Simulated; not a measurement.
# MgPdC4N4: what a guessed cell relaxes into, part 2 of 4

The task: take a trial cell of MgPdC4N4 to zero force and stress.

DFT PBE, scalar-relativistic, plane waves, PAW.

## Step 3: A loose first relaxation

Input file input.yaml:

```yaml
crystal:
  lattice:
    - [3.66281313, -4.12144881, 0.0]
    - [3.66281313, 4.12144881, 0.0]
    - [0.0, 0.0, 7.32562625]
  atoms:
    - { symbol: Mg, position: [0.0, 0.0, 0.0] }
    - { symbol: Pd, position: [0.5, 0.5, 0.5] }
    - { symbol: C, position: [0.80888031, 0.80888031, 0.80888031] }
    - { symbol: C, position: [0.19111969, 0.19111969, 0.19111969] }
    - { symbol: C, position: [0.80888031, 0.80888031, 0.19111969] }
    - { symbol: C, position: [0.19111969, 0.19111969, 0.80888031] }
    - { symbol: "N", position: [0.69594595, 0.69594595, 0.69594595] }
    - { symbol: "N", position: [0.30405405, 0.30405405, 0.30405405] }
    - { symbol: "N", position: [0.69594595, 0.69594595, 0.30405405] }
    - { symbol: "N", position: [0.30405405, 0.30405405, 0.69594595] }
basis:
  ecutwfc: 420
kpoints:
  mp_grid: { grid: [4, 4, 4] }
hamiltonian:
  xc: pbe
scf:
  occupations: { method: gaussian, width: 0.1 }
  lower_state_search: "off"
output:
  forces: true
  stress: true
  eigenvalues: true
relax:
  adjacent_minimum: "off"
  f_tol: 0.04
  max_steps: 70
  cell: { stress_tol: 0.4 }
```

Run with:

```console
$ dft run input.yaml --threads 1 --pin off --max-ram 2560MiB --backend cpu --events-out ev --progress --plain --runs-dir out
```

Output:

```text
Warning: RAYON_NUM_THREADS=1 ignored (pool sized by the plan → 1); use --threads N
Engine: dft, x86_64-unknown-linux-gnu
Pseudopotentials: kind: paw
Pseudopotential: Mg, paw, valence charge 10, recommended cutoff 420 eV (normal), Mg.paw
Pseudopotential: Pd, paw, valence charge 18, recommended cutoff 420 eV (normal), Pd.paw
Pseudopotential: C, paw, valence charge 4, recommended cutoff 420 eV (normal), C.paw
Pseudopotential: N, paw, valence charge 5, recommended cutoff 420 eV (normal), N.paw
Functional definition: PBE
  parameter kappa = 0.804
  parameter beta = 0.06672455060314922
  exchange = pbe_x(kappa = kappa, mu = beta*pi^2/3)
  correlation = pbe_c(beta = beta)
Crystal: 10 atoms, lattice volume = 221.177 Å³
Basis set: ecut = 420 eV, 4349 PW (Γ), exchange–correlation on 80×80×100 points (8 copies of the dense FFT grid, shifted against one another)
Bands: 42, of which v1, the nominal top of the filled ones, is band 32 counted from 1 (31 counted from 0)
Symmetry: 8 space group operations
Space group: Cmmm (ITA 65), of the structure as read, at distance tolerance 6.0e-5 Å
k-points: 21 of 64
Non-local potential: Mg, projectors of the file, l = 0: 3, l = 1: 2, l = 2: 1
Non-local potential: Pd, projectors of the file, l = 0: 2, l = 1: 2, l = 2: 2, l = 3: 1
Non-local potential: C, projectors of the file, l = 0: 2, l = 1: 2, l = 2: 1
Non-local potential: N, projectors of the file, l = 0: 2, l = 1: 2, l = 2: 1
PAW form: soft (Blöchl's): semilocal exchange-correlation on the pseudo side does not see the compensation charge
PAW one-centre angular grid: Mg, 110 points (default); XC on 64 Gauss nodes
PAW one-centre angular grid: Pd, 590 points (default); XC on 64 Gauss nodes
PAW one-centre angular grid: C, 110 points (default); XC on 64 Gauss nodes
PAW one-centre angular grid: N, 110 points (default); XC on 64 Gauss nodes
Initial density: superposition of atomic densities (neutral atoms: chi_scale 0, normalization atom), corrected by the library's trained network
Initial wavefunctions: pseudopotential atomic-orbital guess
Functional: x = pbe(κ = 0.804, μ = 0.2195149727645171), c = pbe(β = 0.06672455060314922)
SCF iter   1: F=—  HF=-11431.980934 eV  |F-HF|=—  |Δ(HF+E_count)|=         —  Δρ=5.49e-3  dr2=4.59e-2  ethr=1.77e-3  ⟨swp⟩=6.0  Hψ=3718  notcnv=0  defer=18
preconditioner: auto → Resta (q_TF=auto, 2.219 Å⁻¹)  ε∞=3.6  [insulator: Δε(μ)=2.883 eV  Ē_g=10.763 eV  σ=0.100 eV  W_gap=1.00  n_scr=36 (ndim 8)  ℏωp=17.3 eV  f_vac=0.366  D(μ)=0.00/eV (n_scr^D=0)  ε∞_Penn≈3.6]
SCF iter   2: F=—  HF=-11431.989280 eV  |F-HF|=—  |Δ(HF+E_count)|=   8.35e-3  Δρ=2.88e-3  dr2=1.24e-2  ethr=7.17e-5  ⟨swp⟩=2.7  Hψ=1599  notcnv=0  defer=31
SCF iter   3: F=—  HF=-11431.994603 eV  |F-HF|=—  |Δ(HF+E_count)|=   5.32e-3  Δρ=1.56e-3  dr2=8.22e-3  ethr=1.93e-5  ⟨swp⟩=2.0  Hψ=1529  notcnv=0  defer=31
SCF iter   4: F=—  HF=-11431.994005 eV  |F-HF|=—  |Δ(HF+E_count)|=   5.99e-4  Δρ=3.64e-4  dr2=4.57e-4  ethr=1.29e-5  ⟨swp⟩=2.0  Hψ=1230  notcnv=0  defer=31
SCF iter   5: F=—  HF=-11431.994282 eV  |F-HF|=—  |Δ(HF+E_count)|=   2.77e-4  Δρ=3.60e-4  dr2=4.25e-4  ethr=7.15e-7  ⟨swp⟩=2.0  Hψ=1293  notcnv=0  defer=31
SCF iter   6: F=—  HF=-11431.994223 eV  |F-HF|=—  |Δ(HF+E_count)|=   5.93e-5  Δρ=7.71e-5  dr2=1.57e-5  ethr=6.65e-7  ⟨swp⟩=2.4  Hψ=1256  notcnv=0  defer=31
SCF iter   7: F=—  HF=-11431.994084 eV  |F-HF|=—  |Δ(HF+E_count)|=   1.39e-4  Δρ=1.96e-5  dr2=1.01e-6  ethr=2.45e-8  ⟨swp⟩=2.0  Hψ=1257  notcnv=0  defer=31
SCF iter   8: F=—  HF=-11431.994084 eV  |F-HF|=—  |Δ(HF+E_count)|=   4.58e-7  Δρ=5.59e-6  dr2=1.42e-7  ethr=1.57e-9  ⟨swp⟩=2.1  Hψ=1122  notcnv=0  defer=31
SCF iter   9: F=-11431.994084 eV  HF=-11431.994084 eV  |F-HF|=1.32e-9  |Δ(HF+E_count)|=   3.88e-9  Δρ=1.61e-6  dr2=8.99e-9  ethr=1.56e-10  ⟨swp⟩=9.8  Hψ=3671  notcnv=0
SCF 1 converged in 9 iterations: F = -11431.994084 eV  dr2 = 8.99e-9
relax step   1: F+E_penalty+E_count = -11431.99408404 eV  Δ(F+E_penalty+E_count) = +0.000e0 eV  max|allowed force component| = 2.026e0 eV/Å  Δτ_max = 0.0000 Å  P = +2.580 GPa  Ω = 221.177 Å³  (9 SCF iters, dr2 threshold 1.00e-7 eV, accepted)
Crystal: 10 atoms, lattice volume = 225.727 Å³
Basis set: ecut = 420 eV, 4441 PW (Γ), exchange–correlation on 80×80×100 points (8 copies of the dense FFT grid, shifted against one another)
Initial density: handed on by an earlier stage of this run
Initial wavefunctions: those handed on with the density
iter 1 solved again at ethr=1.56e-3 eV; its pass at ethr=3.10e-3 eV (dr2=1.00e0 eV) is discarded
SCF iter   1: F=—  HF=-11433.076505 eV  |F-HF|=—  |Δ(HF+E_count)|=         —  Δρ=2.49e-2  dr2=1.00e0  ethr=1.56e-3  ⟨swp⟩=1.0  Hψ=4701  notcnv=0
preconditioner: auto → Resta (q_TF=auto, 2.211 Å⁻¹)  ε∞=3.4  [insulator: Δε(μ)=3.223 eV  Ē_g=10.951 eV  σ=0.100 eV  W_gap=1.00  n_scr=36 (ndim 8)  ℏωp=17.1 eV  f_vac=0.374  D(μ)=0.00/eV (n_scr^D=0)  ε∞_Penn≈3.4]
SCF iter   2: F=—  HF=-11432.937640 eV  |F-HF|=—  |Δ(HF+E_count)|=   1.39e-1  Δρ=1.27e-2  dr2=2.83e-1  ethr=1.56e-3  ⟨swp⟩=2.3  Hψ=1602  notcnv=0
SCF iter   3: F=—  HF=-11432.894636 eV  |F-HF|=—  |Δ(HF+E_count)|=   4.30e-2  Δρ=6.58e-3  dr2=3.51e-2  ethr=4.43e-4  ⟨swp⟩=2.8  Hψ=1529  notcnv=0  defer=51
SCF iter   4: F=—  HF=-11432.889546 eV  |F-HF|=—  |Δ(HF+E_count)|=   5.09e-3  Δρ=1.25e-3  dr2=3.50e-3  ethr=5.48e-5  ⟨swp⟩=2.0  Hψ=1149  notcnv=0  defer=51
SCF iter   5: F=—  HF=-11432.888932 eV  |F-HF|=—  |Δ(HF+E_count)|=   6.15e-4  Δρ=3.32e-4  dr2=2.71e-4  ethr=5.48e-6  ⟨swp⟩=2.2  Hψ=1255  notcnv=0  defer=51
SCF iter   6: F=—  HF=-11432.888649 eV  |F-HF|=—  |Δ(HF+E_count)|=   2.82e-4  Δρ=8.22e-5  dr2=3.06e-5  ethr=4.24e-7  ⟨swp⟩=2.0  Hψ=1152  notcnv=0  defer=51
SCF iter   7: F=—  HF=-11432.888646 eV  |F-HF|=—  |Δ(HF+E_count)|=   3.84e-6  Δρ=2.98e-5  dr2=3.17e-6  ethr=4.79e-8  ⟨swp⟩=2.1  Hψ=1174  notcnv=0  defer=51
SCF iter   8: F=-11432.888646 eV  HF=-11432.888646 eV  |F-HF|=1.23e-8  |Δ(HF+E_count)|=   4.79e-7  Δρ=6.36e-6  dr2=1.49e-7  ethr=1.56e-9  ⟨swp⟩=10.4  Hψ=3992  notcnv=0
SCF 2 converged in 8 iterations: F = -11432.888646 eV  dr2 = 1.49e-7
relax step   2: F+E_penalty+E_count = -11432.88864602 eV  Δ(F+E_penalty+E_count) = -8.946e-1 eV  max|allowed force component| = 7.484e-1 eV/Å  Δτ_max = 0.0898 Å  P = +1.577 GPa  Ω = 225.727 Å³  energy of the carried Pulay correction = -7.578e-3 eV  (8 SCF iters, dr2 threshold 1.00e-6 eV, accepted)
Crystal: 10 atoms, lattice volume = 230.376 Å³
Basis set: ecut = 420 eV, 4513 PW (Γ), exchange–correlation on 80×80×100 points (8 copies of the dense FFT grid, shifted against one another)
iter 1 solved again at ethr=6.44e-4 eV; its pass at ethr=3.10e-3 eV (dr2=4.12e-1 eV) is discarded
SCF iter   1: F=—  HF=-11433.167494 eV  |F-HF|=—  |Δ(HF+E_count)|=         —  Δρ=1.51e-2  dr2=4.13e-1  ethr=6.44e-4  ⟨swp⟩=1.0  Hψ=4687  notcnv=0
preconditioner: auto → Resta (q_TF=auto, 2.204 Å⁻¹)  ε∞=3.4  [insulator: Δε(μ)=3.482 eV  Ē_g=10.932 eV  σ=0.100 eV  W_gap=1.00  n_scr=36 (ndim 8)  ℏωp=16.9 eV  f_vac=0.376  D(μ)=0.00/eV (n_scr^D=0)  ε∞_Penn≈3.4]
SCF iter   2: F=—  HF=-11433.111872 eV  |F-HF|=—  |Δ(HF+E_count)|=   5.56e-2  Δρ=7.84e-3  dr2=1.18e-1  ethr=6.44e-4  ⟨swp⟩=2.0  Hψ=1597  notcnv=0
SCF iter   3: F=—  HF=-11433.093621 eV  |F-HF|=—  |Δ(HF+E_count)|=   1.83e-2  Δρ=3.98e-3  dr2=1.51e-2  ethr=1.84e-4  ⟨swp⟩=2.2  Hψ=1475  notcnv=0  defer=2
SCF iter   4: F=—  HF=-11433.090835 eV  |F-HF|=—  |Δ(HF+E_count)|=   2.79e-3  Δρ=6.32e-4  dr2=9.71e-4  ethr=2.35e-5  ⟨swp⟩=2.0  Hψ=1020  notcnv=0  defer=2
SCF iter   5: F=—  HF=-11433.090351 eV  |F-HF|=—  |Δ(HF+E_count)|=   4.84e-4  Δρ=2.17e-4  dr2=1.28e-4  ethr=1.52e-6  ⟨swp⟩=2.0  Hψ=1209  notcnv=0  defer=2
SCF iter   6: F=—  HF=-11433.090321 eV  |F-HF|=—  |Δ(HF+E_count)|=   3.01e-5  Δρ=5.39e-5  dr2=1.26e-5  ethr=1.99e-7  ⟨swp⟩=2.1  Hψ=1291  notcnv=0  defer=2
SCF iter   7: F=—  HF=-11433.090319 eV  |F-HF|=—  |Δ(HF+E_count)|=   2.00e-6  Δρ=1.90e-5  dr2=1.34e-6  ethr=1.97e-8  ⟨swp⟩=2.0  Hψ=1132  notcnv=0  defer=2
SCF iter   8: F=-11433.090319 eV  HF=-11433.090319 eV  |F-HF|=4.37e-11  |Δ(HF+E_count)|=   1.26e-7  Δρ=4.41e-6  dr2=6.03e-8  ethr=1.56e-9  ⟨swp⟩=10.0  Hψ=3819  notcnv=0
the search or the solves at the SCF's close seem to have found levels that the self-consistency loop had missed (the run counts 1). By its estimate they hold under 1e-12 electrons; where the run keeps them, the occupations were computed again with them
SCF 3 converged in 8 iterations: F = -11433.090319 eV  dr2 = 6.03e-8
relax step   3: F+E_penalty+E_count = -11433.09031909 eV  Δ(F+E_penalty+E_count) = -2.017e-1 eV  max|allowed force component| = 1.736e-1 eV/Å  Δτ_max = 0.0556 Å  P = +0.681 GPa  Ω = 230.376 Å³  energy of the carried Pulay correction = -1.516e-2 eV  (8 SCF iters, dr2 threshold 1.00e-6 eV, accepted)
Crystal: 10 atoms, lattice volume = 232.386 Å³
Basis set: ecut = 420 eV, 4581 PW (Γ), exchange–correlation on 80×80×100 points (8 copies of the dense FFT grid, shifted against one another)
iter 1 solved again at ethr=4.13e-5 eV; its pass at ethr=3.10e-3 eV (dr2=2.64e-2 eV) is discarded
SCF iter   1: F=—  HF=-11433.110723 eV  |F-HF|=—  |Δ(HF+E_count)|=         —  Δρ=3.60e-3  dr2=3.05e-2  ethr=4.13e-5  ⟨swp⟩=2.0  Hψ=3916  notcnv=0
preconditioner: auto → Resta (q_TF=auto, 2.201 Å⁻¹)  ε∞=3.4  [insulator: Δε(μ)=3.464 eV  Ē_g=10.862 eV  σ=0.100 eV  W_gap=1.00  n_scr=36 (ndim 8)  ℏωp=16.9 eV  f_vac=0.374  D(μ)=0.00/eV (n_scr^D=0)  ε∞_Penn≈3.4]
SCF iter   2: F=—  HF=-11433.106820 eV  |F-HF|=—  |Δ(HF+E_count)|=   3.90e-3  Δρ=2.04e-3  dr2=8.89e-3  ethr=4.13e-5  ⟨swp⟩=2.0  Hψ=1386  notcnv=0
SCF iter   3: F=—  HF=-11433.105351 eV  |F-HF|=—  |Δ(HF+E_count)|=   1.47e-3  Δρ=9.37e-4  dr2=1.20e-3  ethr=1.39e-5  ⟨swp⟩=2.6  Hψ=1312  notcnv=0
SCF iter   4: F=—  HF=-11433.105054 eV  |F-HF|=—  |Δ(HF+E_count)|=   2.97e-4  Δρ=1.36e-4  dr2=5.84e-5  ethr=1.88e-6  ⟨swp⟩=2.0  Hψ=1171  notcnv=0
SCF iter   5: F=—  HF=-11433.104697 eV  |F-HF|=—  |Δ(HF+E_count)|=   3.57e-4  Δρ=3.86e-5  dr2=4.47e-6  ethr=9.13e-8  ⟨swp⟩=2.1  Hψ=1274  notcnv=0
SCF iter   6: F=—  HF=-11433.104696 eV  |F-HF|=—  |Δ(HF+E_count)|=   3.55e-7  Δρ=2.91e-5  dr2=2.54e-6  ethr=1.56e-9  ⟨swp⟩=7.4  Hψ=4088  notcnv=0
SCF iter   7: F=-11433.104696 eV  HF=-11433.104696 eV  |F-HF|=4.97e-8  |Δ(HF+E_count)|=   4.46e-7  Δρ=8.68e-6  dr2=1.59e-7  ethr=1.56e-9  ⟨swp⟩=3.0  Hψ=3412  notcnv=0
SCF 4 converged in 7 iterations: F = -11433.104696 eV  dr2 = 1.59e-7
relax step   4: F+E_penalty+E_count = -11433.10469594 eV  Δ(F+E_penalty+E_count) = -1.438e-2 eV  max|allowed force component| = 2.643e-2 eV/Å  Δτ_max = 0.0141 Å  P = +0.045 GPa  Ω = 232.386 Å³  energy of the carried Pulay correction = -1.839e-2 eV  (7 SCF iters, dr2 threshold 1.00e-6 eV, accepted)
Basis set: ecut = 420 eV, 4581 PW (Γ), exchange–correlation on 80×80×108 points (8 copies of the dense FFT grid, shifted against one another)
Initial wavefunctions: pseudopotential atomic-orbital guess (no wavefunctions were taken with the density)
iter 1 solved again at ethr=2.20e-7 eV; its pass at ethr=3.10e-3 eV (dr2=1.41e-4 eV) is discarded
SCF iter   1: F=—  HF=-11433.128617 eV  |F-HF|=—  |Δ(HF+E_count)|=         —  Δρ=3.00e-4  dr2=2.53e-5  ethr=2.20e-7  ⟨swp⟩=3.0  Hψ=6033  notcnv=0
preconditioner: auto → Resta (q_TF=auto, 2.201 Å⁻¹)  ε∞=3.4  [insulator: Δε(μ)=3.461 eV  Ē_g=10.847 eV  σ=0.100 eV  W_gap=1.00  n_scr=36 (ndim 8)  ℏωp=16.9 eV  f_vac=0.371  D(μ)=0.00/eV (n_scr^D=0)  ε∞_Penn≈3.4]
SCF iter   2: F=—  HF=-11433.129892 eV  |F-HF|=—  |Δ(HF+E_count)|=   1.27e-3  Δρ=1.53e-4  dr2=6.91e-6  ethr=3.96e-8  ⟨swp⟩=2.0  Hψ=1353  notcnv=0
SCF iter   3: F=—  HF=-11433.130387 eV  |F-HF|=—  |Δ(HF+E_count)|=   4.95e-4  Δρ=4.80e-5  dr2=4.23e-6  ethr=1.08e-8  ⟨swp⟩=2.0  Hψ=1386  notcnv=0
SCF iter   4: F=—  HF=-11433.130398 eV  |F-HF|=—  |Δ(HF+E_count)|=   1.14e-5  Δρ=9.29e-6  dr2=7.67e-8  ethr=6.60e-9  ⟨swp⟩=2.0  Hψ=1324  notcnv=0
SCF iter   5: F=—  HF=-11433.130399 eV  |F-HF|=—  |Δ(HF+E_count)|=   5.20e-7  Δρ=3.80e-6  dr2=3.79e-8  ethr=1.20e-10  ⟨swp⟩=2.0  Hψ=1513  notcnv=0
SCF iter   6: F=-11433.130399 eV  HF=-11433.130399 eV  |F-HF|=5.91e-9  |Δ(HF+E_count)|=   9.94e-9  Δρ=8.87e-7  dr2=8.46e-10  ethr=1.00e-11  ⟨swp⟩=4.4  Hψ=3502  notcnv=0
SCF 5 converged in 6 iterations: F = -11433.130399 eV  dr2 = 8.46e-10
relax step   5: F+E_penalty+E_count = -11433.13039873 eV  Δ(F+E_penalty+E_count) = -2.570e-2 eV  max|allowed force component| = 2.812e-2 eV/Å  Δτ_max = 0.0000 Å  P = +0.203 GPa  Ω = 232.386 Å³  stress off target by 3.25e-1 GPa  SCF on the basis re-selected at this cell (its energy is not comparable with the rows above)  (6 SCF iters)
basis re-selected at this cell: Δ(F+E_penalty+E_count) = -2.570e-2 eV, ΔP = +0.158 GPa vs the last step (what re-selecting the basis moved, of the pressure what is left beyond the Pulay correction that the steps carried, after the strain that the cell walked since its last selection, with what the two solves' SCF thresholds leave and, on support functions, any second-order correction that the steps lacked; it is no measure of the basis error at this ecutwfc). The dense FFT grid was sized anew with the basis: this SCF ran on 40×40×54 points, the steps before it on 40×40×50, so part of this shift can come from that change (see relax.cell in the input reference). This SCF's stress stands 3.25e-1 GPa from its target on what of the cell is left free (relax.cell.stress_tol is 4.00e-1 GPa) and its largest allowed force component is 2.81e-2 eV/Å (relax.f_tol is 4.00e-2 eV/Å): within both
SCF converged after 6 iterations
Free energy (F): -11433.130399 eV
Harris-Foulkes:  -11433.130399 eV  (|F-HF|=5.91e-9)
Internal energy: -11433.130399 eV  (E = F + TS)
E sigma→0 (E₀):  -11433.130399 eV
Fermi energy:    0.688547 eV
--- Per-component energies (eV) ---
  E_band       = -1158.716921
  E_kinetic    = 1439.674650
  E_local      = -9012.203523  (includes V_loc(G=0)·N_el)
  E_nonlocal   = 613.441343
  E_hartree    = 3514.962501
  E_xc         = -615.578793
  E_vxc        = -771.727140  (∫ρ·V_xc dr)
  E_paw        = -4947.217029  (= ΣΔE_a)
  E_vpaw       = -457.828809  (= ΣTr[D̂ρ^β])
  E_aug_tail   = 0.000667  (compensation charges beyond the density's cutoff)
  E_ewald      = -2426.210215
  E_smearing   = -0.000000  (= −TS)
  E_closure    = 0.000000  (closes the sum)
  Σ components = -11433.130399   (vs F -11433.130399, Δ=0.00e0)
--- Forces (eV/Å), atoms counted from 1 ---
  atom   1  Mg     0.00000000     0.00000000     0.00000000
  atom   2  Pd    -0.00000000     0.00000000     0.00000000
  atom   3  C     -0.02110572    -0.00000000    -0.02812326
  atom   4  C      0.02110572    -0.00000000     0.02812326
  atom   5  C     -0.02110572    -0.00000000     0.02812326
  atom   6  C      0.02110572    -0.00000000    -0.02812326
  atom   7  N     -0.01093282    -0.00000000    -0.00021100
  atom   8  N      0.01093282    -0.00000000     0.00021100
  atom   9  N     -0.01093282    -0.00000000     0.00021100
  atom  10  N      0.01093282    -0.00000000    -0.00021100
  max |Σ_I F_I| component: 1.56e-17 eV/Å
--- Stress (GPa, compression-positive) ---
        0.324739       0.000000       0.000000
        0.000000       0.000248       0.000000
        0.000000       0.000000       0.285070
  P = ⅓ Tr σ = 0.2034 GPa (2.034 kbar)
--- Band table (eV; the first three rows and the last of 21) ---
  k-point 0: bands = ["-84.6167", "-74.4768", "-50.6924", "-50.6899", "-49.5702", "-41.3725", "-41.1613", "-41.1612", "-17.3464", "-17.1455", "-17.1265", "-17.1144", "-8.4106", "-8.1918", "-6.4331", "-6.4292", "-5.0206", "-4.9336", "-4.0961", "-3.8393", "-3.3689", "-3.2191", "-3.2069", "-3.1848", "-3.0496", "-2.9978", "-2.5230", "-2.4270", "-1.7293", "-1.4121", "-1.2989", "-1.1723", "2.6454", "2.9804", "4.1119", "4.7424", "4.9963", "5.1323", "5.2269", "5.5735", "5.5974", "6.3754"]
  k-point 1: bands = ["-84.6167", "-74.4768", "-50.6924", "-50.6899", "-49.5702", "-41.3725", "-41.1613", "-41.1612", "-17.3390", "-17.1537", "-17.1269", "-17.1139", "-8.3639", "-8.2132", "-6.5993", "-6.3468", "-4.9544", "-4.7437", "-4.0755", "-3.8549", "-3.4791", "-3.3405", "-3.3273", "-3.2629", "-3.1977", "-3.0278", "-2.5448", "-2.1130", "-1.5790", "-1.3770", "-1.3295", "-1.1572", "2.6001", "3.1997", "3.9732", "4.5446", "4.6374", "5.2191", "5.4446", "5.6579", "5.7014", "6.4057"]
  k-point 2: bands = ["-84.6167", "-74.4768", "-50.6923", "-50.6899", "-49.5702", "-41.3725", "-41.1613", "-41.1612", "-17.3308", "-17.1626", "-17.1273", "-17.1134", "-8.3123", "-8.2337", "-6.7473", "-6.2591", "-4.9238", "-4.4964", "-4.0533", "-3.8692", "-3.7146", "-3.5340", "-3.3134", "-3.3078", "-3.2810", "-3.0128", "-2.5705", "-1.9038", "-1.4584", "-1.3601", "-1.3428", "-1.1342", "2.5546", "3.7475", "3.8241", "3.8488", "4.5490", "5.2891", "5.7539", "5.7888", "5.8668", "6.2082"]
  k-point 20: bands = ["-84.6167", "-74.4768", "-50.6924", "-50.6899", "-49.5702", "-41.3725", "-41.1613", "-41.1612", "-17.3094", "-17.1453", "-17.1422", "-17.1327", "-8.3167", "-8.2369", "-6.7548", "-6.2777", "-4.9298", "-4.3472", "-4.1600", "-3.8421", "-3.8015", "-3.7384", "-3.4660", "-3.3098", "-3.0148", "-2.9738", "-2.5545", "-1.9893", "-1.4927", "-1.4223", "-1.2402", "-1.0461", "2.5216", "3.4062", "4.0120", "4.0722", "5.1678", "5.3490", "5.7234", "5.8908", "5.9734", "6.1454"]
--- Relaxed structure (4 steps of the walk, 4 accepted, 1 SCFs on fresh bases) ---
  F+E_penalty+E_count = -11433.13039873 eV   max|allowed force component| = 2.812e-2 eV/Å   (the final SCF, on the basis selected at the relaxed cell)
  cell:  # Å, volume = 232.3858 Å³
    - [3.7763238573955755, -4.093493417028639, 1.0520780949798945e-33]
    - [3.7763238573955755, 4.093493417028639, -1.0520780949798945e-33]
    - [0.0, -1.8700052493517945e-33, 7.5165090482550445]
  atoms:
    - { symbol: Mg, position: [2.8416248622164335e-19, 2.841624862216451e-19, -2.604822793920845e-19] }
    - { symbol: Pd, position: [0.5, 0.5, 0.5] }
    - { symbol: C, position: [0.7933583312665348, 0.7933583312665348, 0.7936208064334208] }
    - { symbol: C, position: [0.2066416687334652, 0.2066416687334652, 0.2063791935665793] }
    - { symbol: C, position: [0.7933583312665348, 0.7933583312665348, 0.2063791935665793] }
    - { symbol: C, position: [0.2066416687334652, 0.2066416687334652, 0.7936208064334208] }
    - { symbol: N, position: [0.6836295680783092, 0.6836295680783092, 0.6845712447002694] }
    - { symbol: N, position: [0.3163704319216907, 0.3163704319216907, 0.31542875529973063] }
    - { symbol: N, position: [0.6836295680783092, 0.6836295680783092, 0.31542875529973063] }
    - { symbol: N, position: [0.3163704319216907, 0.3163704319216907, 0.6845712447002694] }
```

It took 21 s on 1 thread of AMD EPYC 9R45 (Zen 5), shared host; peak memory 0.6 GiB.

Step by step:

```
step  energy from step 1 (eV/cell)  largest force component (eV/Å)  pressure (GPa)  volume (Å³)
   1                        0.0000                          2.0257            2.58       221.18
   2                       -0.8946                          0.7484            1.58       225.73
   3                       -1.0962                          0.1736            0.68       230.38
   4                       -1.1106                          0.0264            0.05       232.39
   5                       -1.1363                          0.0281            0.20       232.39
```

Step 1 is the start. Step 5 repeats the geometry before it on a plane-wave basis chosen anew for that cell, so its energy need not be comparable with the rows above.

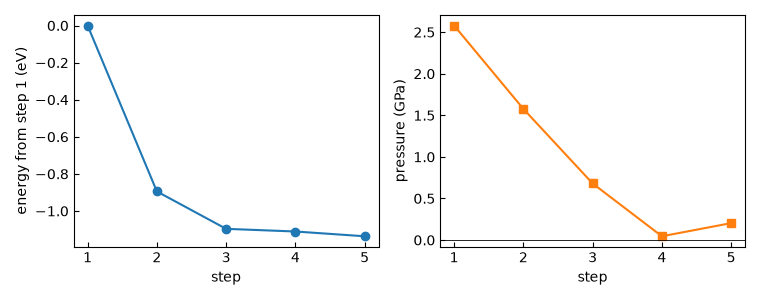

Energy and pressure along the relaxation.

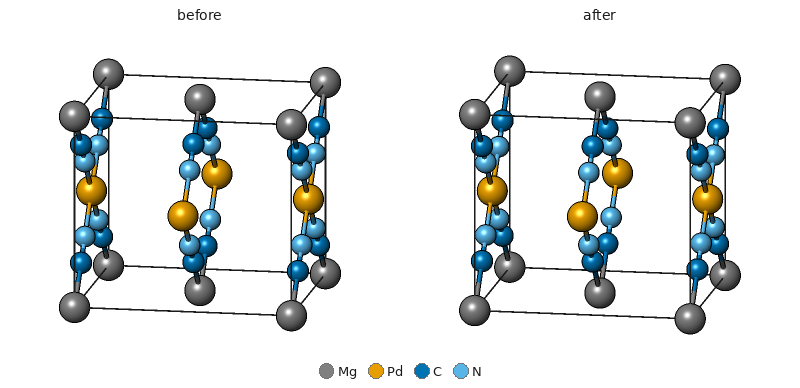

Before and after, at one scale.

Lengths and angles in the start's conventional setting:

|  | before | after | change |
| --- | --- | --- | --- |
| a (Å) | 7.326 | 7.553 | +3.1 % |
| b (Å) | 8.243 | 8.187 | -0.7 % |
| c (Å) | 7.326 | 7.517 | +2.6 % |
| volume (Å³/atom) | 22.12 | 23.24 | +5.1 % |
| shortest distance (Å) | 1.170 | 1.166 | -0.4 % |
| space group (0.01 Å) | Cmmm | Cmmm | same |

The run keeps the 8 symmetry operations of the start, so it could not have lowered the symmetry.

(Continued in part 3 of 4.)
